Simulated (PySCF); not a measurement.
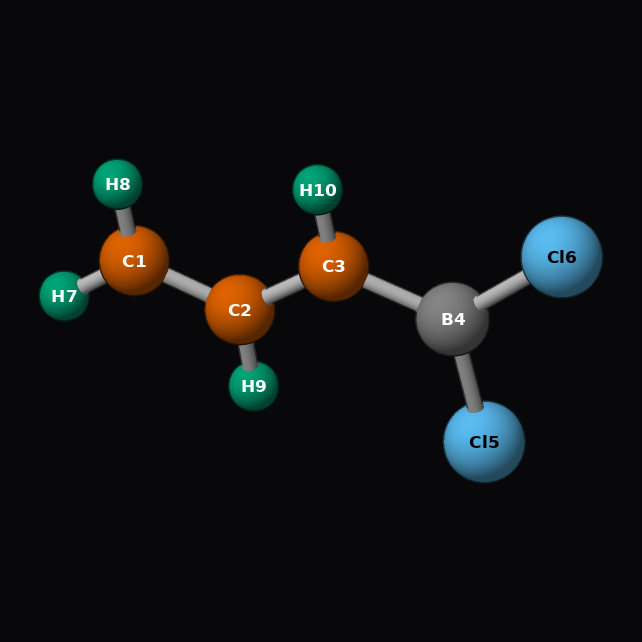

The questions are on Mulliken spin populations. State: neutral, doublet. The computed structure is the end point of a GFN2-xTB optimisation. No frequency run is at hand to confirm it as a minimum. Properties computed with UKS B3LYP, pcH-1 on B C Cl H, non-relativistic (PySCF 2.14.0).

List the Mulliken spin populations.

```json
{"atom": "C1", "value (e)": "0.57"}
{"atom": "C2", "value (e)": "−0.23"}
{"atom": "C3", "value (e)": "0.58"}
{"atom": "B4", "value (e)": "0.08"}
{"atom": "Cl5", "value (e)": "0.03"}
{"atom": "Cl6", "value (e)": "0.03"}
{"atom": "H7", "value (e)": "−0.03"}
{"atom": "H8", "value (e)": "−0.02"}
{"atom": "H9", "value (e)": "0.01"}
{"atom": "H10", "value (e)": "−0.02"}
```

Mulliken values depend strongly on the basis set. The geometry is semi-empirical. Around B such bond lengths and angles can be off by a tenth of an ångström or more and by several degrees, and values that hang on the shape move with them.

Time and hardware: the PySCF run behind this (10 atoms in its input) took 60 s on one thread of Arm Neoverse N1, with a peak memory of 0.71 GiB. The host was shared with other jobs.
